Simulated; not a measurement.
**AlHBrF₃: nudged elastic band**

System: AlHBrF₃.
Method: RKS B3LYP/def2-SVP.

It belongs to a series of runs on one base structure; here: band between the two ends.

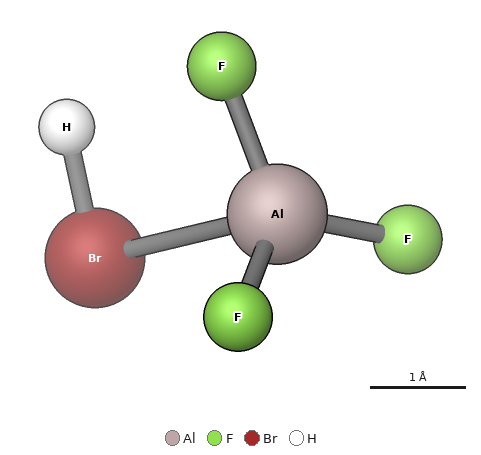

Figure 1. The starting structure (ball-and-stick view, seen at a tilt). Sticks mark near contacts. Bond lengths as drawn: Al–Br 2.70 Å, Al–F 1.66 to 1.67 Å and Br–H 1.44 Å.

### The input
```yaml
crystal:
  periodic: [false, false, false]
  atoms:
    - { symbol: Al, position_ang: [0.005088, 0.0215, 0.048884] }
    - { symbol: F, position_ang: [0.002229, 0.468063, 1.654474] }
    - { symbol: F, position_ang: [1.422133, 0.133952, -0.798756] }
    - { symbol: F, position_ang: [-1.427374, 0.049501, -0.779647] }
    - { symbol: Br, position_ang: [0.087303, -2.540642, 0.891691] }
    - { symbol: H, position_ang: [0.076321, -1.889774, 2.172255] }
basis:
  gaussian: { orbitals: def2-SVP }
hamiltonian:
  xc: b3lyp
neb:
  order_check: false
  images: 7
  f_tol: 0.05
  max_iterations: 39
  final_atoms:
    - { symbol: Al, position_ang: [0.01935471, -0.47883237, -0.09800028] }
    - { symbol: F, position_ang: [0.01758808, -0.01850941, 1.82285397] }
    - { symbol: F, position_ang: [1.42818583, 0.2116913, -0.62563888] }
    - { symbol: F, position_ang: [-1.4354882, 0.12680579, -0.60524365] }
    - { symbol: Br, position_ang: [0.08968783, -2.68886248, 0.52273684] }
    - { symbol: H, position_ang: [0.04637175, -0.90969283, 2.172193] }
  initial_path:
    images:
      - { positions_ang: [[0.005088, 0.0215, 0.048884], [0.002229, 0.468063, 1.654474], [1.422133, 0.133952, -0.798756], [-1.427374, 0.049501, -0.779647], [0.087303, -2.540642, 0.891691], [0.076321, -1.889774, 2.172255]] }
      - { positions_ang: [[0.0027894, 0.01835342, 0.03939277], [0.00199174, 0.34451228, 1.75350819], [1.43088569, 0.1079182, -0.80849406], [-1.43798519, 0.04138825, -0.79228481], [0.09611224, -2.54902434, 0.87397365], [0.07190612, -1.72054781, 2.12280526]] }
      - { positions_ang: [[0.0004908, 0.01520684, 0.02990153], [0.00175448, 0.22096155, 1.85254238], [1.43963838, 0.0818844, -0.81823212], [-1.44859638, 0.03327551, -0.80492261], [0.10492148, -2.55740667, 0.8562563], [0.06749124, -1.55132162, 2.07335552]] }
      - { positions_ang: [[-0.00180779, 0.01206025, 0.0204103], [0.00151721, 0.09741083, 1.95157657], [1.44839107, 0.0558506, -0.82797018], [-1.45920757, 0.02516276, -0.81756042], [0.11373072, -2.56578901, 0.83853896], [0.06307636, -1.38209543, 2.02390578]] }
      - { positions_ang: [[-0.00410639, 0.00891367, 0.01091906], [0.00127995, -0.02613989, 2.05061076], [1.45714376, 0.0298168, -0.83770824], [-1.46981876, 0.01705002, -0.83019823], [0.12253997, -2.57417135, 0.82082161], [0.05866148, -1.21286924, 1.97445603]] }
      - { positions_ang: [[0.00175888, -0.11302284, -0.01631077], [0.00535698, -0.02423227, 1.99367156], [1.44990428, 0.07528542, -0.7846909], [-1.46123612, 0.04448896, -0.77395959], [0.11432693, -2.60284413, 0.74630042], [0.05558905, -1.13707514, 2.02389027]] }
      - { positions_ang: [[0.00762416, -0.23495935, -0.04354061], [0.00943402, -0.02232465, 1.93673237], [1.4426648, 0.12075405, -0.73167356], [-1.45265348, 0.0719279, -0.71772094], [0.1061139, -2.63151691, 0.67177923], [0.05251661, -1.06128104, 2.07332452]] }
      - { positions_ang: [[0.01348943, -0.35689586, -0.07077044], [0.01351105, -0.02041703, 1.87979317], [1.43542532, 0.16622267, -0.67865622], [-1.44407084, 0.09936684, -0.6614823], [0.09790086, -2.66018969, 0.59725803], [0.04944418, -0.98548693, 2.12275876]] }
      - { positions_ang: [[0.01935471, -0.47883237, -0.09800028], [0.01758808, -0.01850941, 1.82285397], [1.42818583, 0.2116913, -0.62563888], [-1.4354882, 0.12680579, -0.60524365], [0.08968783, -2.68886248, 0.52273684], [0.04637175, -0.90969283, 2.172193]] }
```

Command:
```bash
dft run input.yaml --threads 2 --pin off --max-ram 3072MiB --backend cpu --events-out ev --progress --plain --runs-dir out
```

### Output
```
Engine: dft, x86_64-unknown-linux-gnu
Functional definition: B3LYP
  parameter a0 = 0.2
  parameter ax = 0.72
  parameter ac = 0.81
  exchange = (1 - a0 - ax)*slater_x + ax*b88_x + a0*exact_x
  correlation = (1 - ac)*vwn_rpa_c + ac*lyp_c
956 factors; integrals over basis functions are off by at most 3.4e-4 eV
mean field evaluation 1: about -84795.0327 eV, gradient 6.1e1 eV
mean field evaluation 2: about -84785.0316 eV, gradient 1.0e2 eV
mean field evaluation 4: about -84800.6795 eV, gradient 9.0e-1 eV
mean field evaluation 8: about -84800.6969 eV, gradient 1.8e-2 eV
mean field -84800.69686842 eV, -3116.3681299375 hartree, gradient 4.4e-5 eV, S^2 0.000000; 0 other end points of the search recorded, 0 dependent functions left out
the calculation of the forces begins
reference -84800.69711550 eV, -3116.3681390176 hartree; 38, 38 occupied and 59, 59 virtual orbitals, 956 factors
958 factors; integrals over basis functions are off by at most 1.5e-3 eV
mean field evaluation 16: about -84787.9761 eV, gradient 9.3e1 eV
mean field -84800.80197896 eV, -3116.3719926786 hartree, gradient 6.7e-5 eV, S^2 0.000000; 0 other end points of the search recorded, 0 dependent functions left out
[... from here on the field's lines of each further geometry are left out, up to the last ...]
NEB iter   1: max|band force component| = 2.637e0 eV/Å  barrier→ = 1.1294 eV  barrier← = 1.2345 eV  Δτ_max = 0.1967 Å  (227 SCF iters)
NEB iter   2: max|band force component| = 1.789e0 eV/Å  barrier→ = 0.5542 eV  barrier← = 0.6593 eV  Δτ_max = 0.2000 Å  (211 SCF iters)
NEB iter   3: max|band force component| = 3.733e0 eV/Å  barrier→ = 0.5821 eV  barrier← = 0.6872 eV  Δτ_max = 0.0997 Å  (202 SCF iters)
NEB iter   4: max|band force component| = 8.578e-1 eV/Å  barrier→ = 0.2028 eV  barrier← = 0.3079 eV  Δτ_max = 0.0912 Å  (197 SCF iters)
NEB iter   5: max|band force component| = 4.323e-1 eV/Å  barrier→ = 0.1566 eV  barrier← = 0.2617 eV  CI = image 4  Δτ_max = 0.0796 Å  (193 SCF iters)
NEB iter   6: max|band force component| = 4.239e-1 eV/Å  barrier→ = 0.1763 eV  barrier← = 0.2814 eV  CI = image 4  Δτ_max = 0.0350 Å  (196 SCF iters)
NEB iter   7: max|band force component| = 1.652e-1 eV/Å  barrier→ = 0.1669 eV  barrier← = 0.2720 eV  CI = image 4  Δτ_max = 0.0080 Å  (182 SCF iters)
NEB iter   8: max|band force component| = 1.006e-1 eV/Å  barrier→ = 0.1657 eV  barrier← = 0.2708 eV  CI = image 4  Δτ_max = 0.0094 Å  (176 SCF iters)
NEB iter   9: max|band force component| = 8.005e-2 eV/Å  barrier→ = 0.1642 eV  barrier← = 0.2693 eV  CI = image 4  Δτ_max = 0.0102 Å  (161 SCF iters)
NEB iter  10: max|band force component| = 6.684e-2 eV/Å  barrier→ = 0.1637 eV  barrier← = 0.2688 eV  CI = image 4  Δτ_max = 0.0045 Å  (173 SCF iters)
the calculation of the forces begins
reference -84800.78849252 eV, -3116.3714970613 hartree; 38, 38 occupied and 59, 59 virtual orbitals, 958 factors
956 factors; integrals over basis functions are off by at most 1.4e-3 eV
mean field evaluation 704: about -84800.5332 eV, gradient 4.5e-4 eV
mean field -84800.53318970 eV, -3116.3621148558 hartree, gradient 1.7e-5 eV, S^2 0.000000; 1 other end points of the search recorded, 0 dependent functions left out
the calculation of the forces begins
reference -84800.53343239 eV, -3116.3621237744 hartree; 38, 38 occupied and 59, 59 virtual orbitals, 956 factors
NEB iter  11: max|band force component| = 1.013e-2 eV/Å  barrier→ = 0.1637 eV  barrier← = 0.2688 eV  CI = image 4  Δτ_max = 0.0000 Å  (321 SCF iters)
```

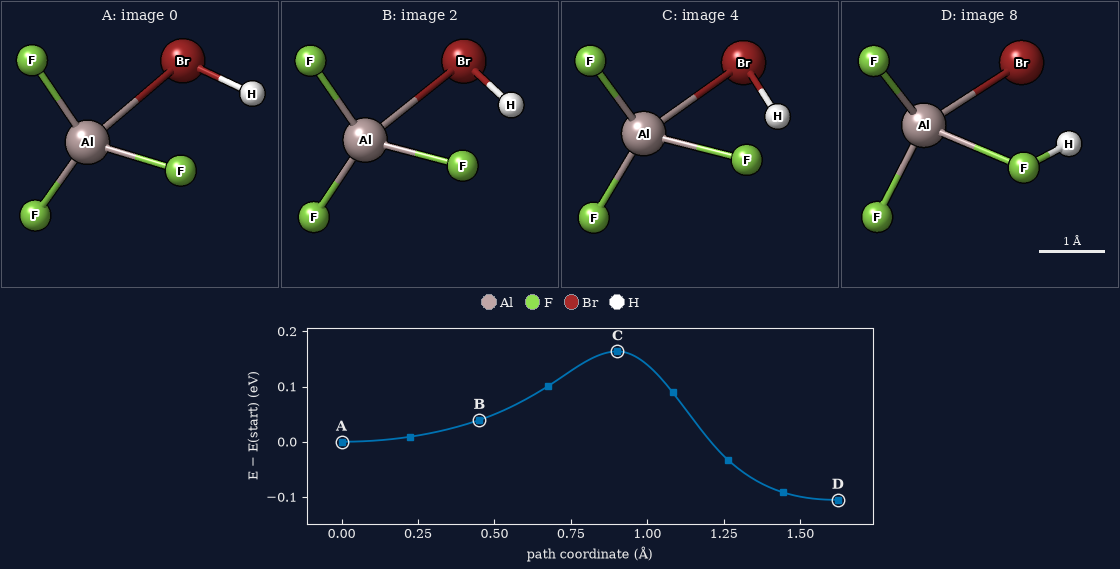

Figure 2. Images of the last band (counted from 0; ball-and-stick, seen at a tilt) above the energy along the path; the line is a cubic interpolation that uses the forces. The highest image is number 4, 0.164 eV above the start and 0.269 eV above the end (the climbing image); the end lies 0.105 eV below the start. The path is 1.62 Å long. The band converged in 11 iterations.

```
Total energy: -84800.53343239 eV, -3116.3621237744 hartree
Atom 0 at     0.012956    -0.239080     0.022798 Å, force     0.000810    -0.006493     0.000762 eV/Å
Atom 1 at     0.016584     0.050234     1.771324 Å, force     0.000058     0.002778     0.000384 eV/Å
Atom 2 at     1.438174     0.165690    -0.707767 Å, force     0.000429     0.002693    -0.000247 eV/Å
Atom 3 at    -1.442819     0.082996    -0.688353 Å, force    -0.001104     0.002725    -0.000254 eV/Å
Atom 4 at     0.085949    -2.566707     0.919264 Å, force     0.000155     0.000491     0.002466 eV/Å
Atom 5 at     0.054856    -1.250533     1.871635 Å, force    -0.000348    -0.002194    -0.003111 eV/Å
Dipole moment:     0.011648    -0.326637     0.338477 e Å
this run last wrote the band of iteration 11 to [file]
```

### The last band as extended XYZ (Å, eV, eV/Å)
```
6
Properties=species:S:1:pos:R:3:forces:R:3 image=0 energy=-84800.69687
Al    0.0051    0.0215    0.0489   -0.0008  -0.0041   0.0017
F     0.0022    0.4681    1.6545    0.0006   0.0023   0.0002
F     1.4221    0.1340   -0.7988   -0.0005  -0.0006   0.0006
F    -1.4274    0.0495   -0.7796    0.0009  -0.0010   0.0002
Br    0.0873   -2.5406    0.8917   -0.0002   0.0040  -0.0030
H     0.0763   -1.8898    2.1723    0.0000  -0.0005   0.0003
6
Properties=species:S:1:pos:R:3:forces:R:3 image=1 energy=-84800.68768
Al    0.0063   -0.0195    0.0547    0.0001   0.0190  -0.0018
F     0.0059    0.3652    1.6838   -0.0016   0.0374  -0.0083
F     1.4273    0.1378   -0.7772   -0.0021  -0.0021  -0.0103
F    -1.4323    0.0528   -0.7585    0.0019  -0.0018  -0.0098
Br    0.0875   -2.5676    0.9079   -0.0001   0.0054  -0.0106
H     0.0710   -1.7260    2.0782    0.0019  -0.0578   0.0409
6
Properties=species:S:1:pos:R:3:forces:R:3 image=2 energy=-84800.65739
Al    0.0078   -0.0677    0.0587    0.0014   0.0623   0.0070
F     0.0097    0.2653    1.7123   -0.0047   0.0915  -0.0227
F     1.4332    0.1425   -0.7514   -0.0048  -0.0087  -0.0224
F    -1.4380    0.0577   -0.7326    0.0037  -0.0081  -0.0213
Br    0.0880   -2.5854    0.9291   -0.0003  -0.0040  -0.0104
H     0.0650   -1.5697    1.9728    0.0047  -0.1331   0.0698
6
Properties=species:S:1:pos:R:3:forces:R:3 image=3 energy=-84800.59573
Al    0.0110   -0.1440    0.0511   -0.0102   0.1508   0.0410
F     0.0129    0.1555    1.7396   -0.0017   0.1715  -0.0545
F     1.4377    0.1521   -0.7277    0.0005  -0.0232  -0.0280
F    -1.4416    0.0704   -0.7063    0.0031  -0.0241  -0.0306
Br    0.0866   -2.5765    0.9400    0.0009  -0.0133   0.0386
H     0.0591   -1.4149    1.8922    0.0075  -0.2617   0.0335
6
Properties=species:S:1:pos:R:3:forces:R:3 image=4 energy=-84800.53319
Al    0.0130   -0.2391    0.0228    0.0008  -0.0065   0.0008
F     0.0166    0.0502    1.7713    0.0001   0.0028   0.0004
F     1.4382    0.1657   -0.7078    0.0004   0.0027  -0.0002
F    -1.4428    0.0830   -0.6884   -0.0011   0.0027  -0.0003
Br    0.0859   -2.5667    0.9193    0.0002   0.0005   0.0025
H     0.0549   -1.2505    1.8716   -0.0003  -0.0022  -0.0031
6
Properties=species:S:1:pos:R:3:forces:R:3 image=5 energy=-84800.60704
Al    0.0149   -0.3118   -0.0093    0.0093  -0.3134  -0.1420
F     0.0188   -0.0174    1.8052    0.0079  -0.2533   0.1210
F     1.4359    0.1845   -0.6905   -0.0028   0.0443   0.0460
F    -1.4411    0.1023   -0.6715    0.0000   0.0446   0.0461
Br    0.0857   -2.5825    0.8521    0.0000  -0.0502  -0.2145
H     0.0515   -1.1325    1.9028   -0.0144   0.5280   0.1433
6
Properties=species:S:1:pos:R:3:forces:R:3 image=6 energy=-84800.72910
Al    0.0168   -0.3870   -0.0474    0.0058  -0.2236  -0.1269
F     0.0191   -0.0403    1.8281    0.0013  -0.0321   0.0470
F     1.4312    0.2039   -0.6680   -0.0092   0.0184   0.0483
F    -1.4375    0.1206   -0.6490    0.0087   0.0187   0.0482
Br    0.0868   -2.6109    0.7521    0.0005  -0.0730  -0.2346
H     0.0493   -1.0438    1.9730   -0.0071   0.2916   0.2179
6
Properties=species:S:1:pos:R:3:forces:R:3 image=7 energy=-84800.78826
Al    0.0183   -0.4413   -0.0784    0.0011  -0.0584  -0.0322
F     0.0183   -0.0325    1.8305   -0.0003   0.0179  -0.0030
F     1.4286    0.2132   -0.6447   -0.0018  -0.0013   0.0166
F    -1.4354    0.1286   -0.6262    0.0024  -0.0015   0.0165
Br    0.0882   -2.6481    0.6381    0.0003  -0.0342  -0.0958
H     0.0478   -0.9773    2.0697   -0.0017   0.0776   0.0978
6
Properties=species:S:1:pos:R:3:forces:R:3 image=8 energy=-84800.80198
Al    0.0194   -0.4788   -0.0980   -0.0057  -0.0094   0.0101
F     0.0176   -0.0185    1.8229    0.0016  -0.0145  -0.0023
F     1.4282    0.2117   -0.6256    0.0083   0.0102  -0.0057
F    -1.4355    0.1268   -0.6052   -0.0040   0.0069  -0.0055
Br    0.0897   -2.6889    0.5227   -0.0002  -0.0005   0.0059
H     0.0464   -0.9097    2.1722   -0.0002   0.0073  -0.0024
```

### Results in brief

```json
{"quantity": "outcome", "value": "converged"}
{"quantity": "highest image above the start", "value": "0.164 eV"}
{"quantity": "highest image above the end", "value": "0.269 eV"}
{"quantity": "hardware", "value": "2 threads of Intel Xeon @ 2.50GHz (Skylake/Cascade Lake), 32 GiB of memory available, shared host"}
{"quantity": "wall time", "value": "5.6 min (CPU time 11 min)"}
{"quantity": "peak memory", "value": "0.24 GiB"}
```

Whether the highest image is a saddle point, and of what order, was not checked.
